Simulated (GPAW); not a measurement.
## tetragonal SnO monolayer: dipole along the normal against field, fitted and tested on a withheld row

System: tetragonal SnO monolayer, 2 Sn and 2 O in the cell. Cell as run: a = 3.772, b = 3.772, c = 20.393 Å, angles 90.0, 90.0, 90.0°, 4 atoms. From the study “tetragonal SnO monolayer in an electric field”.

Method: GPAW, PAW setups; layer in a repeated cell with vacuum, relaxation of atoms and in-plane cell; induced dipole against applied field (GPAW 26.7.0). Settings shared by all rows: cutoff 500 eV. The levels nearest the Fermi level on the mesh lie 3.09 eV apart, so the slab is gapped there: the smearing puts the Fermi level inside the gap, and from either face the ionisation energy is the work function plus 1.2 eV. Both are Kohn-Sham levels on the mesh, and semilocal gaps are too small, so the affinity tends to come out too large and the ionisation energy too small. The layer's cell and atoms come from the relaxation; spin-orbit coupling and temperature are left out.

The table, with one value held back:

```
field (V/Å)  dipole along the normal (e·Å)
       -0.2                        -0.0774
       -0.1                        -0.0387
      -0.05                        -0.0193
          0                         0.0001
       0.05                              ?
        0.1                         0.0387
        0.2                         0.0774
        0.3                         0.1162
```

Q: What dipole along the normal should the row at field = 0.05 V/Å hold? Fit a suitable law to the other rows.

**Law.** In a weak field the induced dipole is proportional to the field, so the points should lie on a straight line whose intercept is the permanent dipole. In symbols, p = c0 + c1 F, with dipole along the normal in e·Å.

**Fit.** Least squares on 7 rows: the means are 0.0357143 for F and 0.0138571 for the value; the sums about the means are Sxx = 0.183571 and Sxy = 0.0710607. So c1 = Sxy/Sxx = 0.387101 and c0 = 0.0138571 − c1 × 0.0357143 = 3.2101e-5.

```
field (V/Å)  computed       fit  computed − fit
       -0.2   -0.0774  -0.07739        -0.00001
       -0.1   -0.0387  -0.03868        -0.00002
      -0.05   -0.0193  -0.01932         0.00002
          0    0.0001   0.00003         0.00007
        0.1    0.0387   0.03874        -0.00004
        0.2    0.0774   0.07745        -0.00005
        0.3    0.1162   0.11616         0.00004
```

The slope, 0.387 e Å²/V, is the response of the cell; times 14.40 eV Å it is a polarisability volume α of 5.57 Å³. Over the cell's area of 14.23 Å², 4πα/A = 4.92 Å, which in a slab model is d (1 − 1/ε).

**Prediction.** At field = 0.05 V/Å the law predicts 0.01939 e·Å. The computed value is 0.0193 e·Å, 0.00009 below the prediction. The row lies between fitted rows, so this is an interpolation. The miss is 2.1 times the rms residual of the fit, 0.00004.

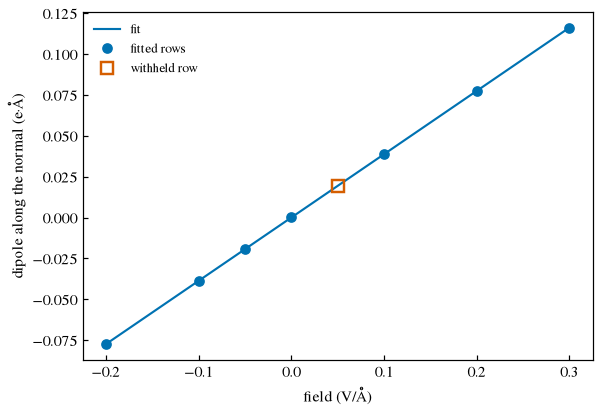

The rows, the fitted law and the withheld row.

Wall times in the study that this comes from, which may hold more runs than are used here (GPAW, whole script, PBE, SnO, 4 atoms, k-mesh 7×7, cutoff 500 eV): 8 runs, 24 to 53 s each, on 1 thread of AMD EPYC 9B14 (Zen 4), shared host.

[Logs are printed without paths, hosts, clocks, repeated set-up lines and the standing remarks that a program may print on its own settings, such as how far it seeks lower states.]

[Hosts, paths, dates, database ids (printed as entryN), source tags and the programs' standing remarks are cut or masked in the printed files.]
